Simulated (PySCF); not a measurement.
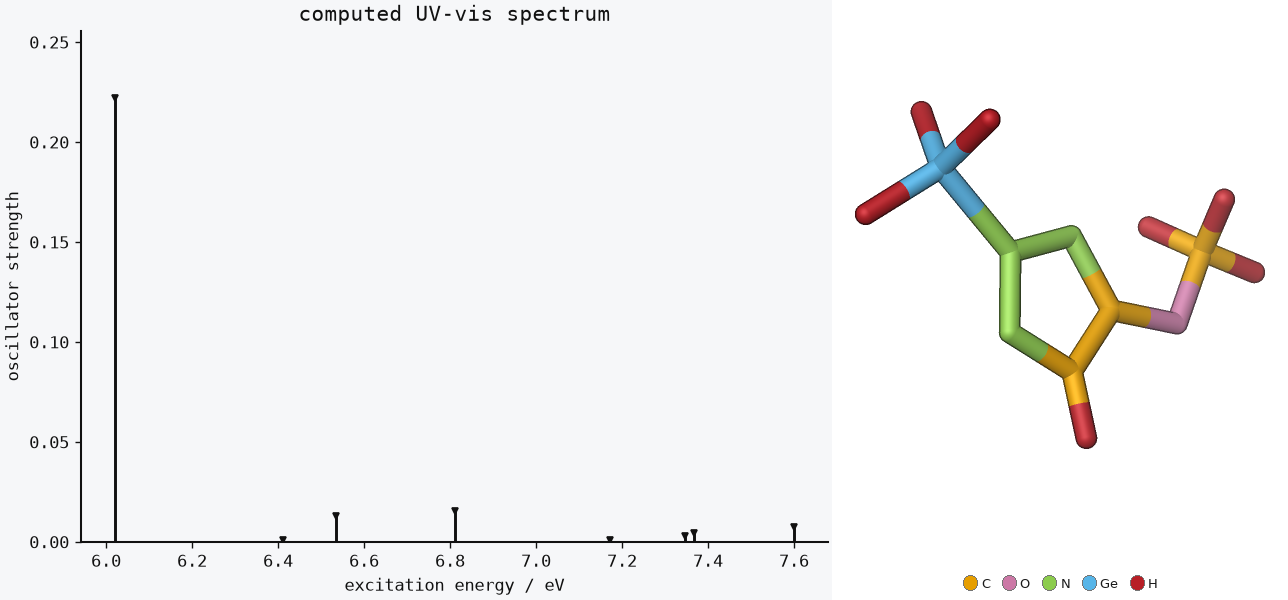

Computed absorption of C₃H₇GeN₃O, SMILES COc1cn[n]([GeH3])n1, singlet. Vertical TDDFT excitations, CAM-B3LYP/def2-SVPD, PySCF, at a GFN2-xTB geometry (no frequency check), gas phase. Only the first 8 singlet excitations are included.

### Where is the lowest singlet, and is it bright?

S1 lies at 6.02 eV (206 nm) with f = 0.222, mixed, the largest part being HOMO → LUMO+1 (43 %); it is bright.

### Which of the computed transitions is the brightest, and what character does the calculation give it?

S1 at 6.02 eV (206 nm), f = 0.222, mixed, the largest part being HOMO → LUMO+1 (43 %).

### Does any vertical transition fall in the visible?

No singlet lies below 3.1 eV (beyond 400 nm), so at this level no vertical transition falls in the visible.

Known limits of this run: the tight-binding geometry is rougher than a DFT one and adds to the error; one conformer of a flexible molecule; core orbitals are frozen in the response.

Cost: the TDDFT CAM-B3LYP/def2-SVPD run behind this (15 atoms in its input) took 71 s on one thread (processor not recorded).
